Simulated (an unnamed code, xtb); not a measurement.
# Redistribution: CBr2Cl2 + C4H9F → CBr2ClF + C4H9Cl

Species: CBr2Cl2 (dibromodichloromethane) `ClC(Cl)(Br)Br`, singlet; C4H9F (2-fluorobutane) `CCC(C)F`, singlet; CBr2ClF (dibromochlorofluoromethane) `FC(Cl)(Br)Br`, singlet; C4H9Cl `CCC(C)Cl`, singlet. The partners trade Cl for F; both sit on C, so the bond types are kept.

Shapes, held fixed at every level: PBE0-D4/def2-TZVP. Flexible molecules stand in one conformer, not always the lowest. Programs: unnamed code, xtb 6.7.1. The zero-point and thermal change to 298 K, harmonic and unscaled (PBE0-D4/def2-TZVP), is +0.5 kJ/mol.

```json
{"level": "GFN1-xTB", "kind": "semi-empirical", "ΔH(298 K) (kJ/mol)": "-18.9", "less CCSD(T)/def2-TZVPP": "+6.8", "core time (sum over the molecules)": "–"}
{"level": "HF/def2-SVP", "kind": "Hartree–Fock", "ΔH(298 K) (kJ/mol)": "-29.3", "less CCSD(T)/def2-TZVPP": "-3.6", "core time (sum over the molecules)": "–"}
{"level": "SPW92/def2-TZVPP", "kind": "LDA", "ΔH(298 K) (kJ/mol)": "-32.0", "less CCSD(T)/def2-TZVPP": "-6.3", "core time (sum over the molecules)": "20 s"}
{"level": "PBE-D4/def2-TZVPP", "kind": "GGA", "ΔH(298 K) (kJ/mol)": "-29.1", "less CCSD(T)/def2-TZVPP": "-3.4", "core time (sum over the molecules)": "40 s"}
{"level": "r2SCAN-D4/def2-TZVPP", "kind": "meta-GGA", "ΔH(298 K) (kJ/mol)": "-32.6", "less CCSD(T)/def2-TZVPP": "-6.9", "core time (sum over the molecules)": "74 s"}
{"level": "r2SCAN0-D4/def2-TZVPP", "kind": "global hybrid", "ΔH(298 K) (kJ/mol)": "-31.8", "less CCSD(T)/def2-TZVPP": "-6.1", "core time (sum over the molecules)": "88 s"}
{"level": "wB97X-V/def2-TZVPP", "kind": "range-separated hybrid", "ΔH(298 K) (kJ/mol)": "-28.1", "less CCSD(T)/def2-TZVPP": "-2.4", "core time (sum over the molecules)": "2 min"}
{"level": "CCSD/def2-TZVPP", "kind": "coupled cluster or CI", "ΔH(298 K) (kJ/mol)": "-25.6", "less CCSD(T)/def2-TZVPP": "+0.1", "core time (sum over the molecules)": "–"}
{"level": "CCSD(T)/def2-TZVPP", "kind": "coupled cluster or CI", "ΔH(298 K) (kJ/mol)": "-25.7", "less CCSD(T)/def2-TZVPP": "0.0", "core time (sum over the molecules)": "48 min"}
```

The highest level, CCSD(T)/def2-TZVPP, gives ΔH(298 K) = -25.7 kJ/mol; the levels span -32.6 to -18.9. The column of differences is taken from that level and isn't an error. No measured value is set beside it here. Relativity is left out for Br. Outer-core shells of Br are correlated in most correlated rows, in sets that cover them unevenly. Core time is wall time times threads, on shared x86 and Arm servers, and rough.

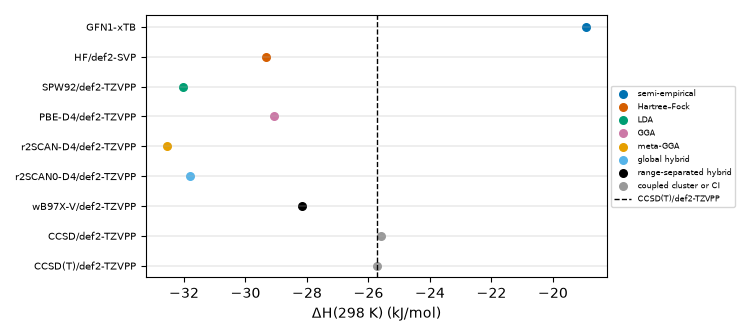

The values of the table, level by level.

Cost: wall time on various AMD EPYC, Arm Neoverse and Intel Xeon processors (where recorded): PBE-D4/def2-TZVPP single point in the unnamed code (4 runs, 5 to 14 atoms), 1.6 to 3.3 s each on 4 threads; r2SCAN0-D4/def2-TZVPP single point in the unnamed code (4 runs, 5 to 14 atoms), 4.4 to 6.5 s each on 4 threads; CCSD(T)/def2-SVP single point in the unnamed code (4 runs, 5 to 14 atoms), 3.9 to 10 s each on 4 threads; PBE0-D4/def2-TZVP vibrational analysis in the unnamed code (4 runs, 5 to 14 atoms), 65 s to 3.2 min each on 4 threads; CCSD(T)/def2-TZVPP single point in the unnamed code (4 runs, 5 to 14 atoms), 41 s to 5.3 min each on 4 threads. Each time covers all that its run computed. Some hosts were shared with other jobs. The unnamed code was a development build.
